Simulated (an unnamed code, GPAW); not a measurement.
# A Ga chain with a Ti atom bridging one bond: relaxation, then transmission at several levels

Wanted: T(E) of a Ga chain with a Ti atom bridging one bond at a relaxed geometry in two programs, beside the unrelaxed structure.

Main program and level: GPAW 26.7.0 and the unnamed code; unnamed-code plane waves; relaxation of the junction with the lead ends held; PAW set soft_1, in the first sound run; inputs show where later runs differ.

## 1. The starting structure

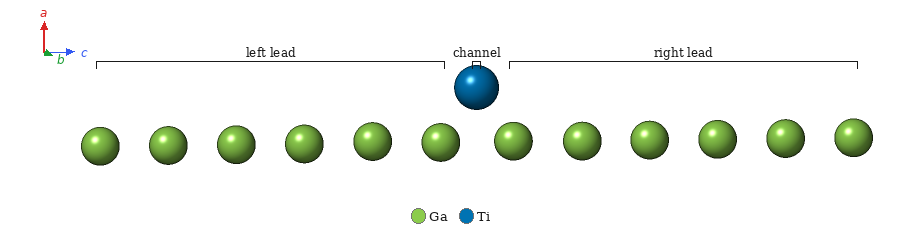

Start, viewed from the side, with the c axis across the page; gallium green, titanium blue.

The cell holds 13 atoms: 12 Ga and 1 Ti. Its edges and angles: a = 9.000 Å, b = 9.000 Å, c = 30.800 Å, α = 90.0°, β = 90.0°, γ = 90.0°. Regions: left lead, 6 atoms (6 Ga); channel, 1 atom (1 Ti); right lead, 6 atoms (6 Ga). Vacuum lies along a and b. The structure is stacked along c, and the current runs across the ab planes.

## 2. Relaxation

Transmission follows bond lengths closely, so the atoms between the held lead ends are relaxed first, from a slightly shaken start that lets symmetry break.

The input, input.yaml:

```yaml
crystal:
  lattice:
    - [9.0, 0.0, 0.0]
    - [0.0, 9.0, 0.0]
    - [0.0, 0.0, 30.8]
  atoms:
    - { symbol: Ga, position: [0.5, 0.5, 0.0413961039] }
    - { symbol: Ga, position: [0.5, 0.5, 0.1241883117] }
    - { symbol: Ga, position: [0.5, 0.5, 0.2069805195] }
    - { symbol: Ga, position: [0.5, 0.5, 0.2897727273] }
    - { symbol: Ga, position: [0.5060891885, 0.4897388936, 0.3734981143] }
    - { symbol: Ga, position: [0.5002321241, 0.5043941667, 0.4557327558] }
    - { symbol: Ti, position: [0.7247493841, 0.5001058125, 0.4994971791] }
    - { symbol: Ga, position: [0.5019349497, 0.5014403562, 0.5442952863] }
    - { symbol: Ga, position: [0.4991756539, 0.5023981356, 0.628121087] }
    - { symbol: Ga, position: [0.5, 0.5, 0.7102272727] }
    - { symbol: Ga, position: [0.5, 0.5, 0.7930194805] }
    - { symbol: Ga, position: [0.5, 0.5, 0.8758116883] }
    - { symbol: Ga, position: [0.5, 0.5, 0.9586038961] }
kpoints:
  mp_grid: { grid: [1, 1, 3] }
hamiltonian:
  xc: pbe
  pseudopotentials: { kind: paw, paw: { folder: soft_1 } }
scf:
  occupations: { method: fermi_dirac, width: 0.1 }
relax:
  f_tol: 0.03
  max_steps: 80
  constraints: [{ sites: [0, 1, 2, 3, 9, 10, 11, 12] }]
```

On the command line:

```console
$ dft run input.yaml --threads 4 --pin off --max-ram 8192MiB --backend cpu --events-out ev --progress --plain --runs-dir out
```

Numbers of over 12 decimals in the logs are rounded to 6 here.

Output:

```text
Engine: dft, x86_64-unknown-linux-gnu
Pseudopotentials: kind: paw
Pseudopotential: Ga, paw, valence charge 13, recommended cutoff 420 eV (normal), soft_1/Ga.paw
Pseudopotential: Ti, paw, valence charge 12, recommended cutoff 420 eV (normal), soft_1/Ti.paw
Functional definition: PBE
  parameter kappa = 0.804
  parameter beta = 0.066725
  exchange = pbe_x(kappa = kappa, mu = beta*pi^2/3)
  correlation = pbe_c(beta = beta)
Crystal: 13 atoms, lattice volume = 2494.800 Å³
Basis set: ecut = 420 eV, 48675 PW (Γ), exchange–correlation on 128×128×432 points (8 copies of the dense FFT grid, shifted against one another)
Bands: 101, of which v1, the nominal top of the filled ones, is band 84 counted from 1 (83 counted from 0)
Symmetry: 1 space group operations
Space group: P1 (ITA 1), of the structure as read, at distance tolerance 1.4e-4 Å
k-points: 2 of 3 (time reversal used)
Non-local potential: Ga, projectors of the file, l = 0: 2, l = 1: 2, l = 2: 3, l = 3: 1
Non-local potential: Ti, projectors of the file, l = 0: 3, l = 1: 2, l = 2: 3, l = 3: 1
PAW form: soft (Blöchl's): semilocal exchange-correlation on the pseudo side does not see the compensation charge
PAW one-centre angular grid: Ga, 590 points (default); XC on 64 Gauss nodes
PAW one-centre angular grid: Ti, 590 points (default); XC on 64 Gauss nodes
Initial density: superposition of atomic densities (neutral atoms: chi_scale 0, normalization atom)
Initial wavefunctions: pseudopotential atomic-orbital guess
Functional: x = pbe(κ = 0.804, μ = 0.219515), c = pbe(β = 0.066725)
SCF iter   1: F=—  HF=-47882.337122 eV  |F-HF|=—  |Δ(HF+E_count)|=         —  Δρ=4.42e-2  dr2=2.16e2  ethr=3.10e-3  ⟨swp⟩=7.0  Hψ=690  notcnv=0
preconditioner: auto → LDOS  [metal: Δε(μ)=0.190 eV  Ē_g=13.210 eV  σ=0.100 eV  W_gap=0.41  n_scr=236 (ndim 8)  ℏωp=9.4 eV  f_vac=0.705  D(μ)=20.49/eV (n_scr^D=74)  β→1.0]
SCF iter   2: F=—  HF=-47880.713694 eV  |F-HF|=—  |Δ(HF+E_count)|=    1.62e0  Δρ=2.60e-2  dr2=8.98e1  ethr=3.10e-3  ⟨swp⟩=6.0  Hψ=624  notcnv=0
SCF iter   3: F=—  HF=-47880.504517 eV  |F-HF|=—  |Δ(HF+E_count)|=   2.09e-1  Δρ=2.27e-2  dr2=5.02e1  ethr=3.10e-3  ⟨swp⟩=4.5  Hψ=459  notcnv=0
SCF iter   4: F=—  HF=-47878.209635 eV  |F-HF|=—  |Δ(HF+E_count)|=    2.29e0  Δρ=1.40e-2  dr2=1.55e1  ethr=3.10e-3  ⟨swp⟩=3.5  Hψ=443  notcnv=0
SCF iter   5: F=—  HF=-47881.318156 eV  |F-HF|=—  |Δ(HF+E_count)|=    3.11e0  Δρ=5.26e-2  dr2=2.56e2  ethr=3.10e-3  ⟨swp⟩=3.0  Hψ=466  notcnv=0  recentre
SCF iter   6: F=—  HF=-47877.519806 eV  |F-HF|=—  |Δ(HF+E_count)|=    3.80e0  Δρ=4.88e-3  dr2=1.95e0  ethr=3.10e-3  ⟨swp⟩=2.5  Hψ=270  notcnv=0
SCF iter   7: F=—  HF=-47877.637990 eV  |F-HF|=—  |Δ(HF+E_count)|=   1.18e-1  Δρ=7.88e-3  dr2=5.85e0  ethr=1.16e-3  ⟨swp⟩=3.0  Hψ=288  notcnv=0  recentre
SCF iter   8: F=—  HF=-47877.500531 eV  |F-HF|=—  |Δ(HF+E_count)|=   1.37e-1  Δρ=1.01e-3  dr2=1.47e-2  ethr=1.16e-3  ⟨swp⟩=2.0  Hψ=245  notcnv=0
SCF iter   9: F=—  HF=-47877.504409 eV  |F-HF|=—  |Δ(HF+E_count)|=   3.88e-3  Δρ=1.42e-3  dr2=1.57e-1  ethr=8.77e-6  ⟨swp⟩=2.0  Hψ=374  notcnv=0
SCF iter  10: F=—  HF=-47877.534086 eV  |F-HF|=—  |Δ(HF+E_count)|=   2.97e-2  Δρ=4.15e-3  dr2=1.57e0  ethr=8.77e-6  ⟨swp⟩=3.0  Hψ=391  notcnv=0  recentre
SCF iter  11: F=—  HF=-47877.504316 eV  |F-HF|=—  |Δ(HF+E_count)|=   2.98e-2  Δρ=6.79e-4  dr2=4.44e-2  ethr=8.77e-6  ⟨swp⟩=3.0  Hψ=390  notcnv=0
SCF iter  12: F=—  HF=-47877.503725 eV  |F-HF|=—  |Δ(HF+E_count)|=   5.91e-4  Δρ=1.67e-4  dr2=1.57e-3  ethr=8.77e-6  ⟨swp⟩=1.0  Hψ=218  notcnv=0
SCF iter  13: F=—  HF=-47877.503740 eV  |F-HF|=—  |Δ(HF+E_count)|=   1.50e-5  Δρ=8.87e-5  dr2=5.13e-4  ethr=9.33e-7  ⟨swp⟩=2.0  Hψ=206  notcnv=0
SCF iter  14: F=—  HF=-47877.503732 eV  |F-HF|=—  |Δ(HF+E_count)|=   8.50e-6  Δρ=3.70e-5  dr2=7.51e-5  ethr=3.05e-7  ⟨swp⟩=1.0  Hψ=202  notcnv=0
SCF iter  15: F=-47877.503731 eV  HF=-47877.503732 eV  |F-HF|=1.52e-6  |Δ(HF+E_count)|=   8.87e-7  Δρ=8.77e-6  dr2=2.49e-6  ethr=1.34e-8  ⟨swp⟩=3.0  Hψ=605  notcnv=0
SCF 1 converged in 15 iterations: F = -47877.503731 eV  dr2 = 2.49e-6
  greatest PAW one-centre occupation: 0.999 electrons in one spin orbital (limit 2), on the Ti atom at site 6 (counted from 0), in its partial waves of l = 0
relax step   1: F+E_penalty+E_count = -47877.50373096 eV  Δ(F+E_penalty+E_count) = +0.000e0 eV  max|allowed force component| = 4.717e-1 eV/Å  Δτ_max = 0.0000 Å  (15 SCF iters, dr2 threshold 2.25e-5 eV, accepted)
Initial density: handed on by an earlier stage of this run
Initial wavefunctions: those handed on with the density
iter 1 solved again at ethr=1.72e-3 eV; its pass at ethr=3.10e-3 eV (dr2=2.90e0 eV) is discarded
SCF iter   1: F=—  HF=-47877.598682 eV  |F-HF|=—  |Δ(HF+E_count)|=         —  Δρ=5.94e-3  dr2=3.31e0  ethr=1.72e-3  ⟨swp⟩=1.0  Hψ=583  notcnv=0
preconditioner: auto → LDOS  [metal: Δε(μ)=0.043 eV  Ē_g=12.978 eV  σ=0.100 eV  W_gap=0.11  n_scr=236 (ndim 8)  ℏωp=9.4 eV  f_vac=0.727  D(μ)=26.78/eV (n_scr^D=92)  β→1.0]
SCF iter   2: F=—  HF=-47877.538252 eV  |F-HF|=—  |Δ(HF+E_count)|=   6.04e-2  Δρ=2.46e-3  dr2=1.56e-1  ethr=1.72e-3  ⟨swp⟩=2.0  Hψ=216  notcnv=0
SCF iter   3: F=—  HF=-47877.547147 eV  |F-HF|=—  |Δ(HF+E_count)|=   8.89e-3  Δρ=2.17e-3  dr2=2.88e-1  ethr=9.26e-5  ⟨swp⟩=2.0  Hψ=403  notcnv=0
SCF iter   4: F=—  HF=-47877.537129 eV  |F-HF|=—  |Δ(HF+E_count)|=   1.00e-2  Δρ=4.43e-4  dr2=1.15e-2  ethr=9.26e-5  ⟨swp⟩=2.0  Hψ=371  notcnv=0
SCF iter   5: F=—  HF=-47877.537522 eV  |F-HF|=—  |Δ(HF+E_count)|=   3.94e-4  Δρ=1.55e-4  dr2=2.07e-3  ethr=6.86e-6  ⟨swp⟩=2.0  Hψ=206  notcnv=0
SCF iter   6: F=—  HF=-47877.537602 eV  |F-HF|=—  |Δ(HF+E_count)|=   7.96e-5  Δρ=1.01e-4  dr2=8.52e-4  ethr=1.23e-6  ⟨swp⟩=1.0  Hψ=202  notcnv=0
SCF iter   7: F=—  HF=-47877.537596 eV  |F-HF|=—  |Δ(HF+E_count)|=   6.09e-6  Δρ=2.26e-5  dr2=3.54e-5  ethr=5.07e-7  ⟨swp⟩=1.0  Hψ=202  notcnv=0
SCF iter   8: F=-47877.537589 eV  HF=-47877.537596 eV  |F-HF|=7.37e-6  |Δ(HF+E_count)|=   2.66e-7  Δρ=1.16e-5  dr2=7.88e-6  ethr=8.28e-9  ⟨swp⟩=4.0  Hψ=616  notcnv=0
SCF 2 converged in 8 iterations: F = -47877.537589 eV  dr2 = 7.88e-6
relax step   2: F+E_penalty+E_count = -47877.53758886 eV  Δ(F+E_penalty+E_count) = -3.386e-2 eV  max|allowed force component| = 1.356e-1 eV/Å  Δτ_max = 0.1305 Å  (8 SCF iters, dr2 threshold 1.39e-5 eV, accepted)
SCF iter   1: F=—  HF=-47877.709216 eV  |F-HF|=—  |Δ(HF+E_count)|=         —  Δρ=9.71e-3  dr2=9.48e0  ethr=3.10e-3  ⟨swp⟩=6.0  Hψ=484  notcnv=0
preconditioner: auto → LDOS  [metal: Δε(μ)=0.030 eV  Ē_g=12.957 eV  σ=0.100 eV  W_gap=0.08  n_scr=236 (ndim 8)  ℏωp=9.4 eV  f_vac=0.726  D(μ)=28.23/eV (n_scr^D=122)  β→1.0]
SCF iter   2: F=—  HF=-47877.579316 eV  |F-HF|=—  |Δ(HF+E_count)|=   1.30e-1  Δρ=3.82e-3  dr2=3.23e-1  ethr=3.10e-3  ⟨swp⟩=2.0  Hψ=249  notcnv=0
SCF iter   3: F=—  HF=-47877.569661 eV  |F-HF|=—  |Δ(HF+E_count)|=   9.65e-3  Δρ=2.78e-3  dr2=6.24e-1  ethr=1.92e-4  ⟨swp⟩=2.0  Hψ=404  notcnv=0
SCF iter   4: F=—  HF=-47877.561791 eV  |F-HF|=—  |Δ(HF+E_count)|=   7.87e-3  Δρ=4.56e-4  dr2=7.87e-3  ethr=1.92e-4  ⟨swp⟩=1.5  Hψ=203  notcnv=0
SCF iter   5: F=—  HF=-47877.563237 eV  |F-HF|=—  |Δ(HF+E_count)|=   1.45e-3  Δρ=2.33e-4  dr2=4.83e-3  ethr=4.68e-6  ⟨swp⟩=2.0  Hψ=227  notcnv=0
SCF iter   6: F=—  HF=-47877.563385 eV  |F-HF|=—  |Δ(HF+E_count)|=   1.47e-4  Δρ=1.86e-4  dr2=2.72e-3  ethr=2.87e-6  ⟨swp⟩=1.0  Hψ=202  notcnv=0
SCF iter   7: F=—  HF=-47877.563378 eV  |F-HF|=—  |Δ(HF+E_count)|=   7.06e-6  Δρ=4.62e-5  dr2=1.54e-4  ethr=1.62e-6  ⟨swp⟩=1.0  Hψ=202  notcnv=0
SCF iter   8: F=—  HF=-47877.563435 eV  |F-HF|=—  |Δ(HF+E_count)|=   5.76e-5  Δρ=1.21e-5  dr2=8.81e-6  ethr=9.18e-8  ⟨swp⟩=2.0  Hψ=217  notcnv=0
SCF iter   9: F=—  HF=-47877.563436 eV  |F-HF|=—  |Δ(HF+E_count)|=   8.72e-7  Δρ=7.06e-6  dr2=3.46e-6  ethr=5.24e-9  ⟨swp⟩=2.0  Hψ=269  notcnv=0
SCF iter  10: F=-47877.563436 eV  HF=-47877.563436 eV  |F-HF|=4.98e-7  |Δ(HF+E_count)|=   3.67e-9  Δρ=3.33e-6  dr2=6.54e-7  ethr=6.84e-10  ⟨swp⟩=3.0  Hψ=654  notcnv=0
SCF 3 converged in 10 iterations: F = -47877.563436 eV  dr2 = 6.54e-7
relax step   3: F+E_penalty+E_count = -47877.56343579 eV  Δ(F+E_penalty+E_count) = -2.585e-2 eV  max|allowed force component| = 9.595e-2 eV/Å  Δτ_max = 0.1930 Å  (10 SCF iters, dr2 threshold 1.15e-6 eV, accepted)
[... from here on, the SCF cycles and remarks between the steps are left out ...]
relax step   4: F+E_penalty+E_count = -47877.59141653 eV  Δ(F+E_penalty+E_count) = -2.798e-2 eV  max|allowed force component| = 1.007e-1 eV/Å  Δτ_max = 0.1945 Å  (11 SCF iters, accepted)
relax step   5: F+E_penalty+E_count = -47877.61857987 eV  Δ(F+E_penalty+E_count) = -2.716e-2 eV  max|allowed force component| = 6.913e-2 eV/Å  Δτ_max = 0.1942 Å  (8 SCF iters, dr2 threshold 5.08e-6 eV, accepted)
relax step   6: F+E_penalty+E_count = -47877.64399547 eV  Δ(F+E_penalty+E_count) = -2.542e-2 eV  max|allowed force component| = 6.532e-2 eV/Å  Δτ_max = 0.1972 Å  (8 SCF iters, dr2 threshold 2.25e-6 eV, accepted)
relax step   7: F+E_penalty+E_count = -47877.65873714 eV  Δ(F+E_penalty+E_count) = -1.474e-2 eV  max|allowed force component| = 4.849e-2 eV/Å  Δτ_max = 0.1965 Å  (8 SCF iters, dr2 threshold 2.01e-6 eV, accepted)
relax step   8: F+E_penalty+E_count = -47877.66755096 eV  Δ(F+E_penalty+E_count) = -8.814e-3 eV  max|allowed force component| = 4.474e-2 eV/Å  Δτ_max = 0.1910 Å  (8 SCF iters, dr2 threshold 1.30e-6 eV, accepted)
relax step   9: F+E_penalty+E_count = -47877.67577501 eV  Δ(F+E_penalty+E_count) = -8.224e-3 eV  max|allowed force component| = 3.908e-2 eV/Å  Δτ_max = 0.1997 Å  (9 SCF iters, dr2 threshold 1.10e-6 eV, accepted)
relax step  10: F+E_penalty+E_count = -47877.68302582 eV  Δ(F+E_penalty+E_count) = -7.251e-3 eV  max|allowed force component| = 2.276e-2 eV/Å  Δτ_max = 0.1944 Å  (9 SCF iters, dr2 threshold 1.17e-6 eV, accepted)
relax step  11: F+E_penalty+E_count = -47877.68302590 eV  Δ(F+E_penalty+E_count) = -8.596e-8 eV  max|allowed force component| = 2.275e-2 eV/Å  Δτ_max = 0.0000 Å  (3 SCF iters, accepted)
relax step  12: F+E_penalty+E_count = -47877.68861136 eV  Δ(F+E_penalty+E_count) = -5.585e-3 eV  max|allowed force component| = 1.867e-2 eV/Å  Δτ_max = 0.1945 Å  (10 SCF iters, accepted)
relax step  13: F+E_penalty+E_count = -47877.69326772 eV  Δ(F+E_penalty+E_count) = -4.656e-3 eV  max|allowed force component| = 1.520e-2 eV/Å  Δτ_max = 0.1946 Å  (10 SCF iters, accepted)
iter 1 solved again at ethr=7.75e-4 eV; its pass at ethr=3.10e-3 eV (dr2=1.30e0 eV) is discarded
SCF iter   1: F=—  HF=-47877.725204 eV  |F-HF|=—  |Δ(HF+E_count)|=         —  Δρ=3.67e-3  dr2=1.22e0  ethr=7.75e-4  ⟨swp⟩=1.0  Hψ=593  notcnv=0
preconditioner: auto → LDOS  [metal: Δε(μ)=0.044 eV  Ē_g=13.013 eV  σ=0.100 eV  W_gap=0.11  n_scr=236 (ndim 8)  ℏωp=9.4 eV  f_vac=0.725  D(μ)=23.19/eV (n_scr^D=92)  β→1.0]
SCF iter   2: F=—  HF=-47877.688570 eV  |F-HF|=—  |Δ(HF+E_count)|=   3.66e-2  Δρ=1.38e-3  dr2=6.09e-2  ethr=7.27e-4  ⟨swp⟩=2.0  Hψ=234  notcnv=0
SCF iter   3: F=—  HF=-47877.698264 eV  |F-HF|=—  |Δ(HF+E_count)|=   9.69e-3  Δρ=9.52e-4  dr2=4.76e-2  ethr=3.63e-5  ⟨swp⟩=2.0  Hψ=404  notcnv=0
SCF iter   4: F=—  HF=-47877.696664 eV  |F-HF|=—  |Δ(HF+E_count)|=   1.60e-3  Δρ=2.28e-4  dr2=3.04e-3  ethr=2.83e-5  ⟨swp⟩=1.0  Hψ=202  notcnv=0
SCF iter   5: F=—  HF=-47877.696609 eV  |F-HF|=—  |Δ(HF+E_count)|=   5.53e-5  Δρ=9.37e-5  dr2=4.71e-4  ethr=1.81e-6  ⟨swp⟩=2.0  Hψ=213  notcnv=0
SCF iter   6: F=—  HF=-47877.696687 eV  |F-HF|=—  |Δ(HF+E_count)|=   7.83e-5  Δρ=6.28e-5  dr2=2.88e-4  ethr=2.81e-7  ⟨swp⟩=2.0  Hψ=218  notcnv=0
SCF iter   7: F=—  HF=-47877.696684 eV  |F-HF|=—  |Δ(HF+E_count)|=   2.91e-6  Δρ=1.42e-5  dr2=1.10e-5  ethr=1.71e-7  ⟨swp⟩=1.0  Hψ=202  notcnv=0
SCF iter   8: F=—  HF=-47877.696726 eV  |F-HF|=—  |Δ(HF+E_count)|=   4.15e-5  Δρ=5.66e-6  dr2=7.27e-7  ethr=6.53e-9  ⟨swp⟩=2.0  Hψ=377  notcnv=0
SCF iter   9: F=—  HF=-47877.696726 eV  |F-HF|=—  |Δ(HF+E_count)|=   1.32e-7  Δρ=1.55e-6  dr2=1.19e-7  ethr=5.95e-11  ⟨swp⟩=5.0  Hψ=744  notcnv=0
SCF iter  10: F=-47877.696726 eV  HF=-47877.696726 eV  |F-HF|=1.87e-8  |Δ(HF+E_count)|=   6.98e-8  Δρ=9.17e-7  dr2=4.95e-8  ethr=5.95e-11  ⟨swp⟩=4.0  Hψ=707  notcnv=0
SCF 14 converged in 10 iterations: F = -47877.696726 eV  dr2 = 4.95e-8
relax step  14: F+E_penalty+E_count = -47877.69672566 eV  Δ(F+E_penalty+E_count) = -3.458e-3 eV  max|allowed force component| = 1.915e-2 eV/Å  Δτ_max = 0.1944 Å  (10 SCF iters, accepted)
SCF converged after 10 iterations
Free energy (F): -47877.696726 eV
Harris-Foulkes:  -47877.696726 eV  (|F-HF|=1.87e-8)
Internal energy: -47876.910456 eV  (E = F + TS)
E sigma→0 (E₀):  -47877.303591 eV
Entropy (-TS):   -0.786269 eV (-60.482 meV/atom)
Fermi energy:    -2.344763 eV
--- Per-component energies (eV) ---
  E_band       = -2647.525404
  E_kinetic    = 1590.992023
  E_local      = -44029.390397  (includes V_loc(G=0)·N_el)
  E_nonlocal   = -1127.422058
  E_hartree    = 23282.203649
  E_xc         = -860.719863
  E_vxc        = -790.365747  (∫ρ·V_xc dr)
  E_paw        = -24828.831909  (= ΣΔE_a)
  E_vpaw       = -4855.757177  (= ΣTr[D̂ρ^β])
  E_aug_tail   = -0.002460  (compensation charges beyond the density's cutoff)
  E_ewald      = -1903.739441
  E_smearing   = -0.786269  (= −TS)
  E_closure    = 0.000000  (closes the sum)
  Σ components = -47877.696726   (vs F -47877.696726, Δ=0.00e0)
--- Forces (eV/Å), atoms counted from 1 ---
  atom   1  Ga     0.01257017     0.04725234     0.01529123
  atom   2  Ga    -0.00627462    -0.01307215     0.03692894
  atom   3  Ga    -0.11276082    -0.08464706    -0.22295283
  atom   4  Ga     0.09175017     0.07573904     0.46593188
  atom   5  Ga     0.01313287     0.01315545    -0.00733511
  atom   6  Ga    -0.00093041    -0.00680644    -0.01317202
  atom   7  Ti    -0.00967840     0.01914713     0.00225456
  atom   8  Ga    -0.00111103    -0.00072096    -0.00494862
  atom   9  Ga     0.00576189    -0.01299029     0.00098447
  atom  10  Ga     0.13904139    -0.03725045    -0.39104952
  atom  11  Ga    -0.16165331     0.02820753     0.18540060
  atom  12  Ga    -0.00037814     0.00883527    -0.03193930
  atom  13  Ga     0.03050686    -0.03685319    -0.03539260
  max |Σ_I F_I| component: 2.34e-5 eV/Å
--- Relaxed structure (14 steps of the walk, 14 accepted, 0 SCFs on fresh bases) ---
  F+E_penalty+E_count = -47877.69672566 eV   max|allowed force component| = 1.915e-2 eV/Å
  atoms:
    - { symbol: Ga, position: [0.5, 0.5, 0.041396] }
    - { symbol: Ga, position: [0.5, 0.5, 0.124188] }
    - { symbol: Ga, position: [0.5, 0.5, 0.206981] }
    - { symbol: Ga, position: [0.5, 0.5, 0.2897727273] }
    - { symbol: Ga, position: [0.411113, 0.441396, 0.376012] }
    - { symbol: Ga, position: [0.489883, 0.486252, 0.458394] }
    - { symbol: Ti, position: [0.717452, 0.517531, 0.501580] }
    - { symbol: Ga, position: [0.494314, 0.490306, 0.547103] }
    - { symbol: Ga, position: [0.388941, 0.512727, 0.627315] }
    - { symbol: Ga, position: [0.5, 0.5, 0.710227] }
    - { symbol: Ga, position: [0.5, 0.5, 0.793019] }
    - { symbol: Ga, position: [0.5, 0.5, 0.875812] }
    - { symbol: Ga, position: [0.5, 0.5, 0.958604] }
```

Wall time 94 s (4 threads of Intel Xeon Platinum 8488C (Sapphire Rapids), shared host); peak memory 2.7 GiB.

Step by step:

| step | energy less that of the first step (eV) | largest force component (eV/Å) |
| --- | --- | --- |
| 1 | 0.0000 | 0.4717 |
| 2 | -0.0339 | 0.1356 |
| 3 | -0.0597 | 0.0960 |
| 4 | -0.0877 | 0.1007 |
| 5 | -0.1148 | 0.0691 |
| 6 | -0.1403 | 0.0653 |
| 7 | -0.1550 | 0.0485 |
| 8 | -0.1638 | 0.0447 |
| 9 | -0.1720 | 0.0391 |
| 10 | -0.1793 | 0.0228 |
| 11 | -0.1793 | 0.0228 |
| 12 | -0.1849 | 0.0187 |
| 13 | -0.1895 | 0.0152 |
| 14 | -0.1930 | 0.0191 |

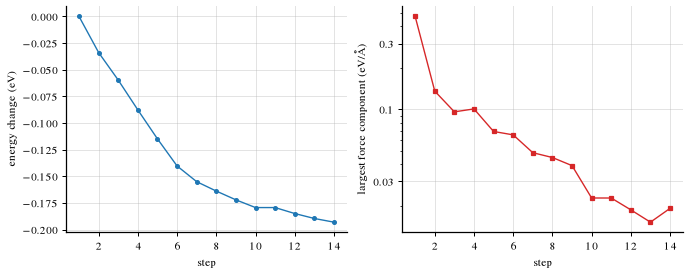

Energy and largest force along the relaxation.

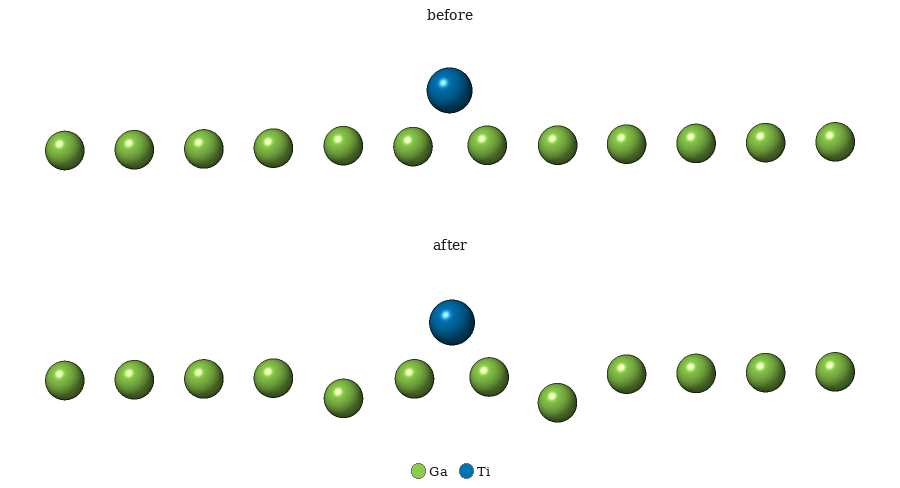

Before and after, at one scale.

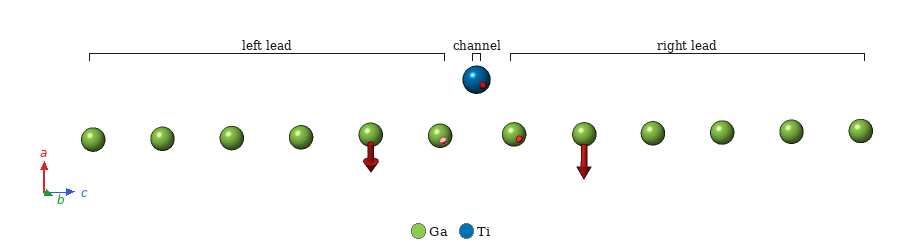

Displacements in the relaxation, exaggerated; the longest in the cell stands for 1.00 Å.

The atoms that moved most (Å):

| atom | dx | dy | dz | length |
| --- | --- | --- | --- | --- |
| Ga9 | -0.992 | 0.093 | -0.025 | 0.997 |
| Ga5 | -0.855 | -0.435 | 0.077 | 0.962 |
| Ga6 | -0.093 | -0.163 | 0.082 | 0.205 |
| Ti7 | -0.066 | 0.157 | 0.064 | 0.182 |
| Ga8 | -0.069 | -0.100 | 0.086 | 0.149 |

Numbers from this step:

- free energy: -47877.6967 eV
- smearing term TS: 0.7863 eV
- symmetry operations: 1

The relaxation lowered the energy of the cell by 0.193 eV.

(Part 1 of 4 ends here.)

[Logs are printed without paths, hosts, clocks, repeated set-up lines and the standing remarks that a program may print on its own settings, such as how far it seeks lower states.]

[Hosts, paths, dates, database ids (printed as entryN), source tags and the programs' standing remarks are cut or masked in the printed files.]
